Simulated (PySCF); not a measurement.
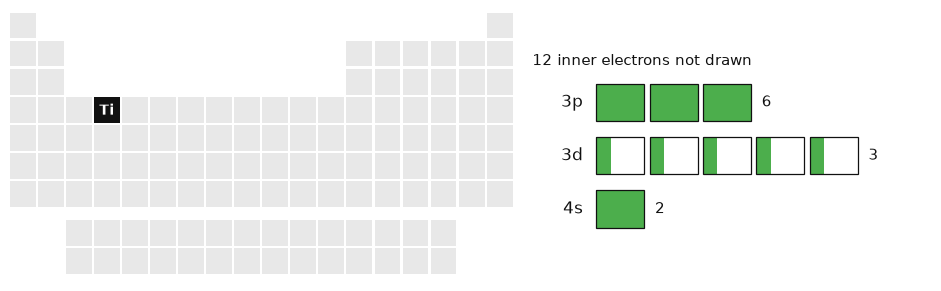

Figure 1. Left, the place of titanium in the periodic table; right, the outer shells of the nominal configuration: a box for each of the 2l + 1 orbitals, shaded by the share of the shell that is filled, with the electron count at the right.

## Run report: Ti⁻, atomic calculation

Ti⁻, configuration 1s2 2s2 2p6 3s2 3p6 3d3 4s2, multiplicity 4. Computed at this level: unrestricted TPSS, dyall-av2z, non-relativistic, point nucleus (PySCF).

## Key numbers

| quantity | value |
| --- | --- |
| outcome | converged; a filled orbital lies above zero |
| total energy | −849.405503 hartree |
| kinetic energy | 848.618112 hartree |
| ⟨S²⟩ | 3.795 |
| ⟨L²⟩ | 12.00 |
| SCF iterations | 9 |
| hardware | 1 CPU thread, shared host |
| CPU time | 3 s (integrals apart) |

## Notes

The highest filled orbital (3d, 1.85 eV) lies above zero. That is common for anions, where the functional's self-interaction leaves the outer electrons unbound; only the finite basis holds them, so such levels depend on it.

## Input file
```python
from pyscf import gto, scf, dft, mp, cc
import basis_set_exchange as bse
mol = gto.M(atom="Ti 0 0 0", charge=-1, spin=3, symmetry="D2h",
            basis=gto.basis.parse(bse.get_basis("dyall-av2z", elements=["Ti"], fmt="nwchem")))
mf = dft.UKS(mol, xc="TPSS")
mf.irrep_nelec = {'Ag': (4, 4), 'B1g': (1, 0), 'B2g': (1, 0), 'B3g': (1, 0), 'B1u': (2, 2), 'B2u': (2, 2), 'B3u': (2, 2)}
mf.kernel()
```

The script is an equivalent of what the driver set up; the driver started from orbitals of its own, so the log can be shorter than this script's would be, and it computed the properties (radii, ⟨L²⟩, response) afterwards. It held the occupations shell by shell, which the script's counts by irreducible representation don't always enforce.

## Log (extracts)
```
damping factor = 0
level_shift factor = 0
DIIS = <class 'pyscf.scf.diis.CDIIS'>
diis_start_cycle = 1
diis_space = 10
diis_damp = 0
SCF conv_tol = 1e-09
SCF conv_tol_grad = None
number electrons alpha = 13  beta = 10
XC functionals = TPSS
    J. Tao, J. P. Perdew, V. N. Staroverov, and G. E. Scuseria.,  Phys. Rev. Lett. 91, 146401 (2003)
    J. P. Perdew, J. Tao, V. N. Staroverov, and G. E. Scuseria.,  J. Chem. Phys. 120, 6898 (2004)
    J. Tao, J. P. Perdew, V. N. Staroverov, and G. E. Scuseria.,  Phys. Rev. Lett. 91, 146401 (2003)
    J. P. Perdew, J. Tao, V. N. Staroverov, and G. E. Scuseria.,  J. Chem. Phys. 120, 6898 (2004)
cycle= 1 E= -849.399397136104  delta_E= -0.0217  |g|= 0.0903  |ddm|= 0.633
cycle= 2 E= -849.377774246297  delta_E= 0.0216  |g|= 0.238  |ddm|= 0.584
cycle= 3 E= -849.405214282684  delta_E= -0.0274  |g|= 0.00673  |ddm|= 0.254
cycle= 4 E= -849.405323621676  delta_E= -0.000109  |g|= 0.0153  |ddm|= 0.124
cycle= 5 E= -849.405500596961  delta_E= -0.000177  |g|= 0.00215  |ddm|= 0.0612
cycle= 6 E= -849.405503328058  delta_E= -2.73e-06  |g|= 0.000458  |ddm|= 0.00969
cycle= 7 E= -849.405503462798  delta_E= -1.35e-07  |g|= 0.000139  |ddm|= 0.00297
cycle= 8 E= -849.405503497507  delta_E= -3.47e-08  |g|= 2.6e-05  |ddm|= 0.000577
cycle= 9 E= -849.405503497958  delta_E= -4.51e-10  |g|= 4.25e-06  |ddm|= 9.4e-05
converged SCF energy = -849.405503497958  <S^2> = 3.795275  2S+1 = 4.0225738
```

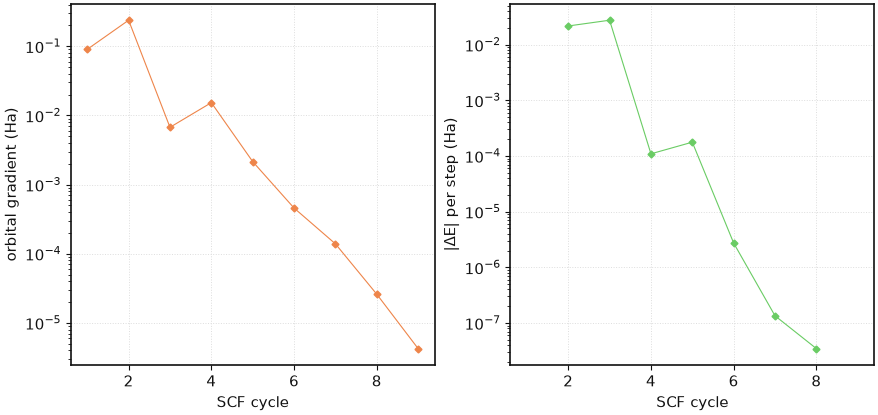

Figure 2. Convergence: orbital gradient and change of the energy from step to step (the smallest changes aren't drawn) against the SCF cycle. The residual falls unevenly and jumps up by a factor of two or more twice on the way down. It goes from 0.090 to 4.2×10⁻⁶ in 9 steps.

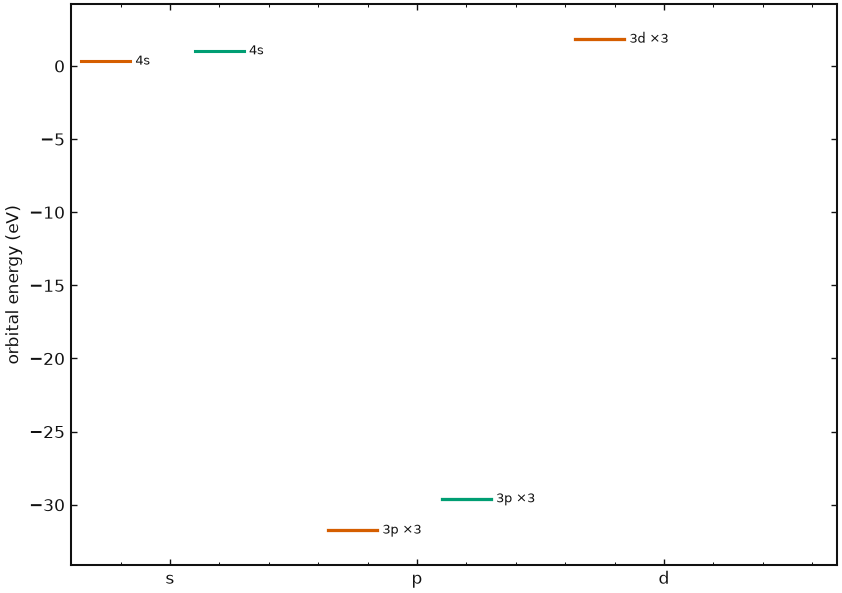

Figure 3. Orbital energies of the mean field, from the top down to −31.8 eV, by angular momentum, α spin at the left of each column and β at the right; ×n counts the orbitals under one label. Empty levels that the record names by l alone aren't drawn. The highest filled orbital is 3d α at 1.85 eV, the lowest empty one p β at 1.81 eV. A filled level above zero isn't a property of the atom (see the remarks).
